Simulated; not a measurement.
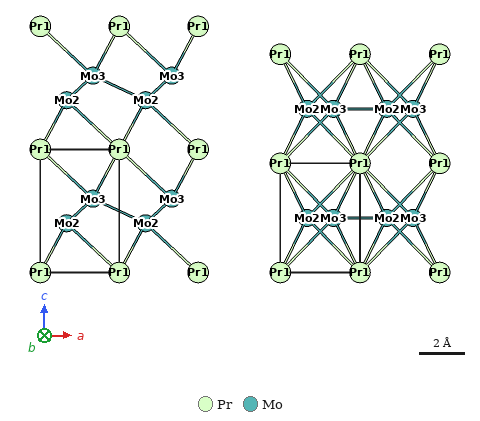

Two geometries of a crystal of PrMo2 (a generated structure, set up in P-3m1) (coarse preliminary run), drawn at one scale. One is the start of a relaxation, the other its converged end. The picture is a ball-and-stick view of the cell of the calculation, repeated 2 × 1 × 2 with one cell outlined, seen along the b axis.

All numbers below come from an electronic-structure code, DFT PBE, scalar-relativistic, plane waves, PAW; 4f electrons in the core of a trivalent norm-conserving potential. Set-up: plane-wave cutoff 660 eV; k-point mesh 6 × 6 × 4; occupations gaussian; smearing width 0.1 eV; no spin polarisation; cell and atoms relaxed; force threshold 0.04 eV/Å; at most 70 steps.

> Which geometry has the lower energy?

The right one is the relaxed one. The energy falls by 444 meV per atom in 8 accepted moves (9 points after the start). The largest force component goes from 1.6 to 0.0051 eV/Å. Pressure: −10.64 GPa at the start and 0.00 GPa at the end. The SCF was repeated once at an unchanged geometry on a basis and grid sized afresh for the cell, which shifted the energy by 0.1 meV per atom at most. The largest moves relative to the cell, 0.49 Å, are those of Mo2 and Mo3. Mo3 goes along −c. Pr stays in place. The volume changes by −9.6 %, with a = b 4.099 → 4.139 Å (+1.0 %), c 5.537 → 4.910 Å (−11.3 %). Some distances before and after: Pr1–Mo2 4.079 → 3.426 Å, Mo2–Mo3 2.613 → 2.389 Å, Pr1–Mo2 (another image) 3.241 → 3.426 Å. Among the angles between lasting bonds that change: Pr1–Mo2–Mo3 162.0° → 134.2°, Pr1–Mo2–Mo3 87.6° → 69.6°, Mo3–Mo2–Mo3 103.3° → 120.0°. The space group (tolerance 0.01 Å) goes from P-3m1 (No. 164) to P6/mmm (No. 191). Cost: 45 s on 1 thread of Intel(R) Xeon(R) Processor @ 2.70GHz, with other jobs on the host, peak memory 0.43 GiB.
